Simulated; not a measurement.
# The potential step between two gates: F-SiC-H chair bilayer, AA

Two oppositely charged gates put a neutral stack in a displacement field D. The voltage between them is D/ε₀ times an electrical distance, shorter than the real one because the stack screens.

Set-up. Plane waves with PAW datasets (the program's set soft_2), PBE-D3(BJ); isolated slab, charged sheets 4 Å from the outer atoms behind model barriers, atoms held. Voltages count from the uncharged case.

```tsv
run	D/ε₀ (V/nm)	step in an electron's potential, upper less lower gate (eV)
run 1	−1.810	−1.567
run 2	0.000	0.000
run 3	0.905	0.647
run 4	1.810	1.278
run 5	2.714	1.900
run 6	3.619	?
```

**Question.** What value belongs in the row marked “?”, and how far can the other rows tell?

A least-squares line through the 5 rows shown has slope 0.7640 and intercept −0.1014; no row lies more than 0.101 eV off it. The size of the slope, 0.764 nm, is the electrical distance; the sheets are 1.663 nm apart, and screening reaches beyond the outer atoms. At 3.619 it gives 0.7640 × 3.619 + (−0.1014) = 2.664 eV, beyond the rows fitted. Rounding and scatter of the rows alone allow about ±0.130 eV there.

The run itself gives 2.515 eV: a miss of −0.149 eV, or 5.9 % of the value. Screening changes with the field.

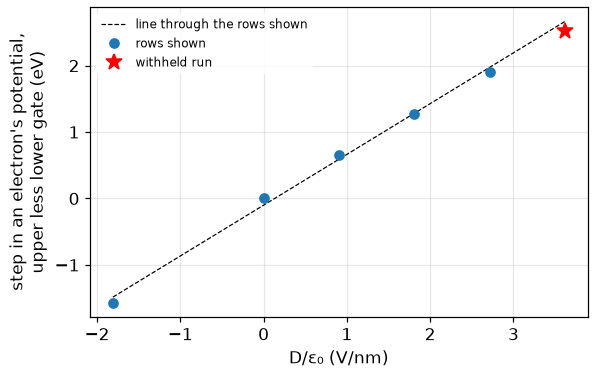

The fit and the withheld run.

Caveats: The gates are model sheets, not atoms.

Measured cost of this study's runs, whether or not they are used above (PBE-D3(BJ), SiHCF, 8 atoms, cutoff 420 eV), all on 4 threads of Arm Neoverse V2, shared host:

| run | k-mesh | runs | wall time |
| --- | --- | --- | --- |
| cell relaxation | 12×12×1 | 1 | 52 s |
| SCF, bands and DOS | 30×30×1 | 3 | 45 to 51 s each |
| SCF and bands | 30×30×1 | 3 | 50 to 52 s each |

[Logs are printed without paths, hosts, clocks, repeated set-up lines and the standing remarks that a program may print on its own settings, such as how far it seeks lower states.]
